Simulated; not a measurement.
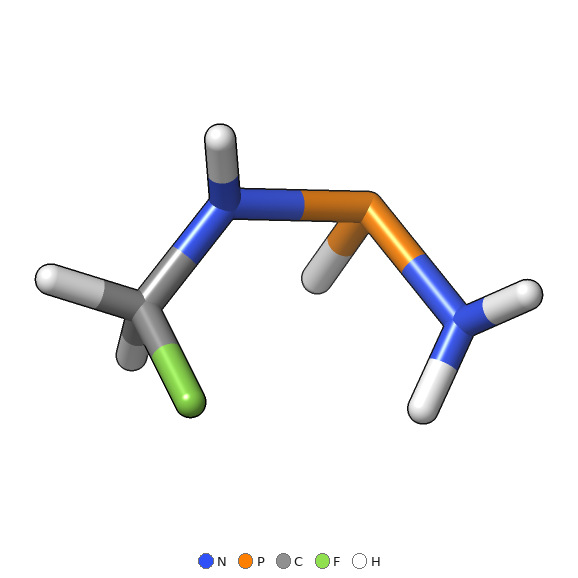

The picture shows a molecular structure as a stick model. Every bond is drawn as one stick, whatever its order.

Question: Which formula does it have?

Answer: CH6FN2P, 11 atoms: 1 carbon, 6 hydrogen, 1 fluorine, 2 nitrogen and 1 phosphorus.

Question: Which point group does it belong to?

Answer: C1.

More results for the same structure follow; atom numbers are the same in all pictures, views and colours differ. The geometry was computed by an optimisation with PBE0-D4/def2-TZVP.

Shape

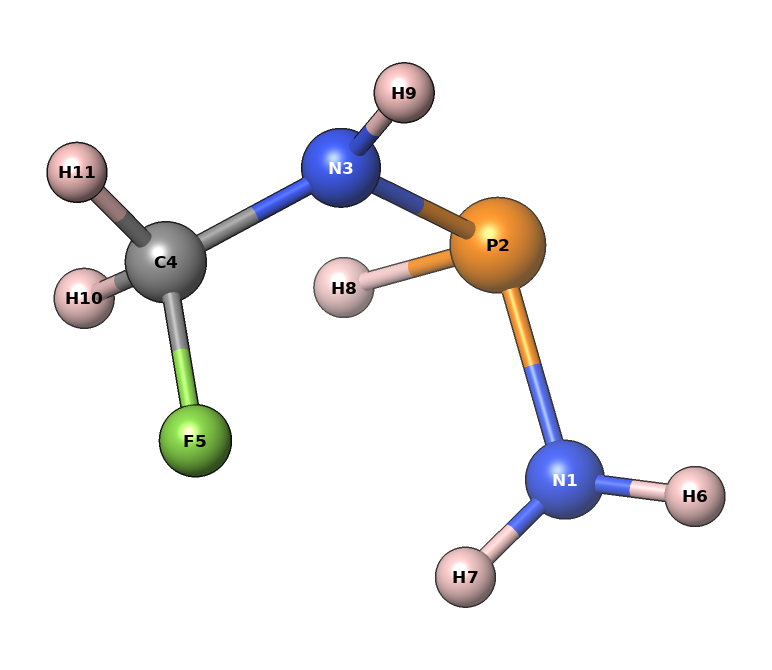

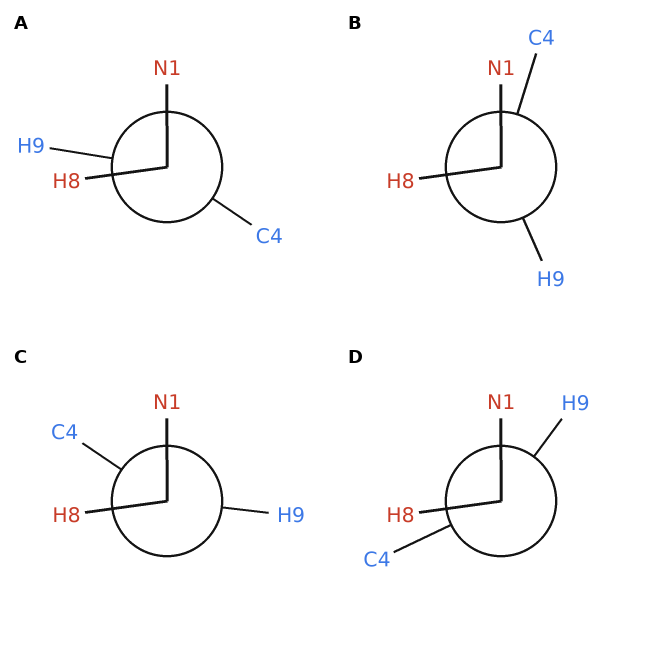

Distant atoms are faded towards the background colour. Bonds that would overlap in a projection are set slightly apart.

Question: Which Newman projection shows the view along P2–N3, with P2 in front?

Answer: C. The torsion angle N1–P2–N3–C4 is −56°, synclinal (gauche).

Charges

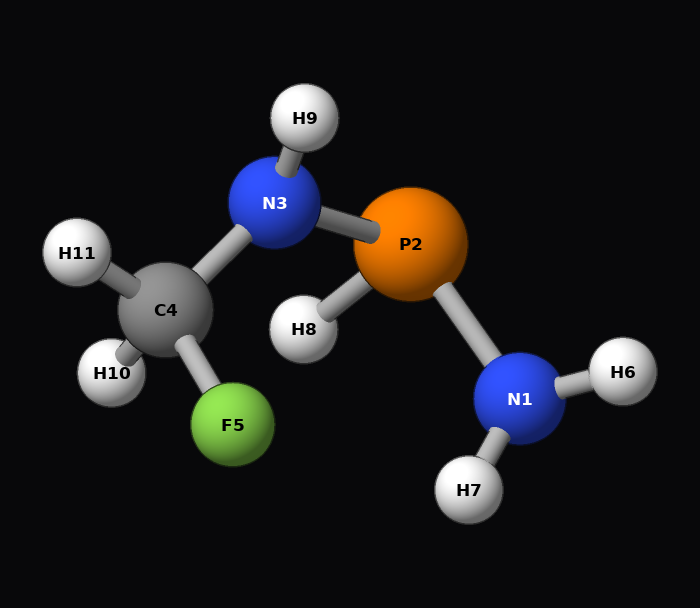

The questions are on Mulliken charges. Method: RKS PBE0-D4/def2-TZVP.

List the Mulliken charges.

```tsv
atom	value (e)
N1	−0.55
P2	0.15
N3	−0.37
C4	0.05
F5	−0.25
H6	0.24
H7	0.24
H8	0.04
H9	0.22
H10	0.11
H11	0.11
```

Electronic properties

Method: RKS ωB97M-V/def2-TZVPP.

Question: What is the HOMO–LUMO gap?

Answer: 11.55 eV.

Question: Estimate the dipole moment.

Answer: 1.15 D.

Question: What is the HOMO energy (Kohn–Sham orbital)?

Answer: −9.37 eV.

Thermal motion

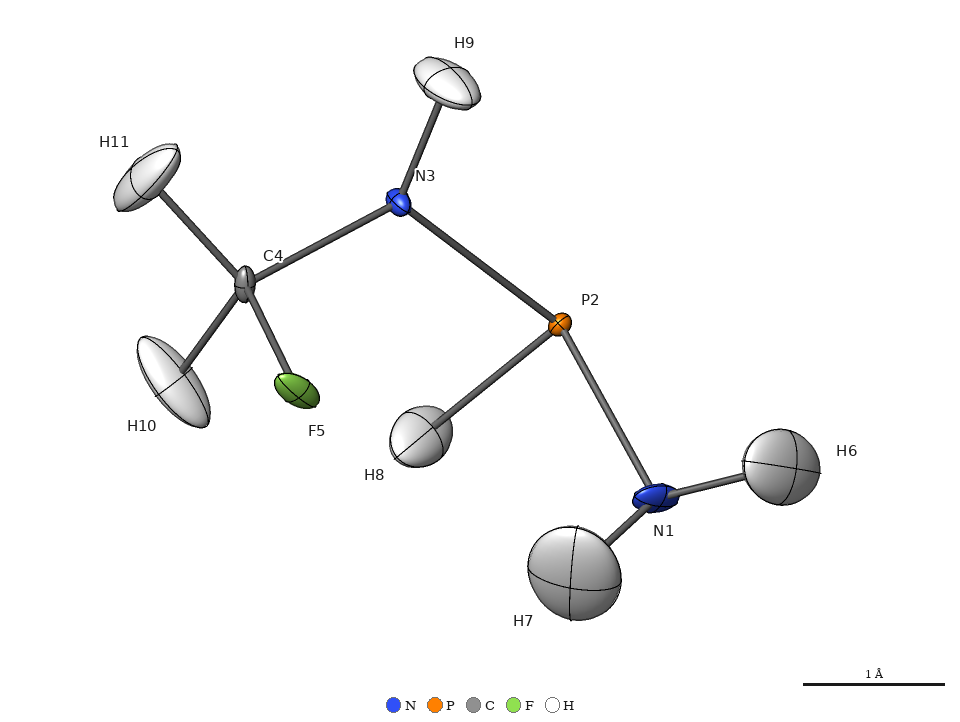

Displacement ellipsoids at the 50 % level, from the internal vibrations of the free molecule (harmonic, no overall translation or rotation; no half-axis is drawn under 0.075 Å). Vibrations computed with RKS PBE0-D4/def2-TZVP. Temperature: 298 K.

Give the displacement parameters, one line for each set of equivalent atoms.

| atom | U_eq (Å²) | rms amplitudes (Å) |
| --- | --- | --- |
| N1 | 0.0083 | 0.037, 0.087, 0.126 |
| P2 | 0.0016 | 0.020, 0.036, 0.057 |
| N3 | 0.0036 | 0.034, 0.056, 0.081 |
| C4 | 0.0038 | 0.036, 0.045, 0.089 |
| F5 | 0.0086 | 0.033, 0.073, 0.140 |
| H6 | 0.0384 | 0.088, 0.173, 0.279 |
| H7 | 0.0502 | 0.095, 0.218, 0.307 |
| H8 | 0.0272 | 0.088, 0.133, 0.237 |
| H9 | 0.0214 | 0.083, 0.129, 0.201 |
| H10 | 0.0289 | 0.082, 0.128, 0.252 |
| H11 | 0.0289 | 0.087, 0.127, 0.251 |

Mulliken values depend strongly on the basis set and can even reverse the polarity of a bond.

Wall-clock times with 11 atoms in the input: wB97M-V/def2-TZVPP single point, 3.6 s; PBE0-D4/def2-TZVP relaxation, 12 s; PBE0-D4/def2-TZVP vibrational analysis, 57 s. They ran on 4 threads of AMD EPYC 9R45. Launch command: `dft run in.yaml --threads 4 --pin off --events-out ev --progress --plain --max-ram 10444MiB`. The times give a sense of scale, and aren't a controlled comparison. The hosts were shared with other jobs. The program was a development build.
